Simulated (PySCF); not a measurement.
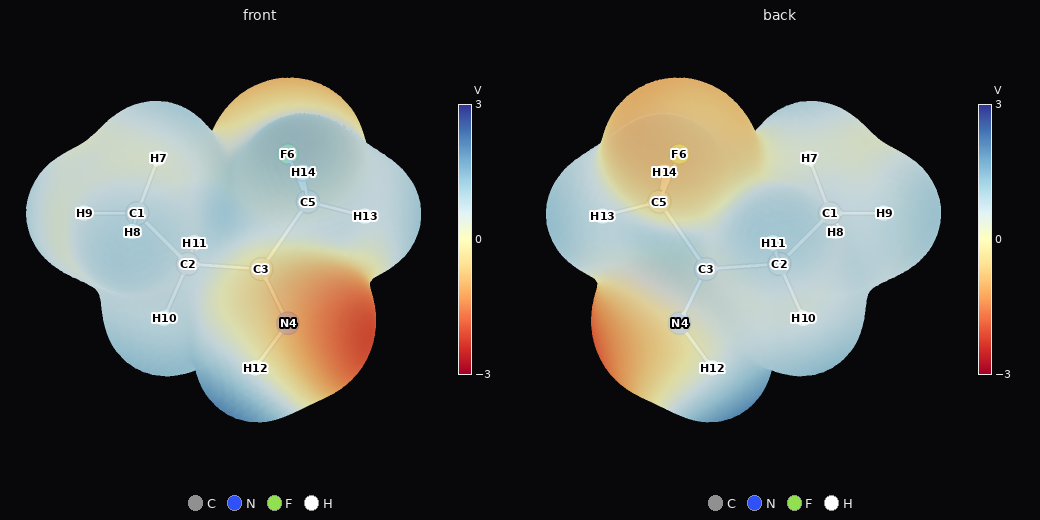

C4H8FN (SMILES [H]/N=C(\CC)CF). The molecular electrostatic potential painted on the density surface at 0.004 e/bohr³, seen from the front and from behind; the colour scale runs from red (negative) to blue (positive).

Geometry: GFN2-xTB.

Computed with PBE0/def2-SVPD, SCF density, gas phase (PySCF 2.14.0).

| atom | x (Å) | y (Å) | z (Å) |
| --- | --- | --- | --- |
| C | 1.3467 | -0.9714 | -0.0338 |
| C | 0.5290 | 0.0461 | -0.8325 |
| C | -0.4430 | 0.7766 | 0.0531 |
| N | -0.3934 | 1.9859 | 0.3959 |
| C | -1.5835 | -0.0277 | 0.6250 |
| F | -1.8356 | -1.1665 | -0.0953 |
| H | 0.7026 | -1.7461 | 0.3735 |
| H | 1.8712 | -0.4830 | 0.7854 |
| H | 2.0814 | -1.4434 | -0.6816 |
| H | 1.1980 | 0.7699 | -1.3053 |
| H | -0.0281 | -0.4766 | -1.6129 |
| H | 0.3973 | 2.5062 | 0.0217 |
| H | -2.4989 | 0.5702 | 0.6366 |
| H | -1.3443 | -0.3408 | 1.6480 |

> Describe the electrostatic potential map.

The most negative region (about −2.1 V, or −48 kcal/mol for a unit charge) lies over N4, the most positive (about +2.0 V, or +46 kcal/mol for a unit charge) over H12. N4 is a likely acceptor of a hydrogen bond.

> How polar is the molecule by this calculation?

Its dipole moment is 1.74 D.

Time and hardware: the TDDFT PBE0/def2-SVPD run behind this (14 atoms in its input) took 26 s of wall time on one thread of Arm Neoverse V2, with a peak memory of 0.76 GiB. The host was shared, so the time is rough.
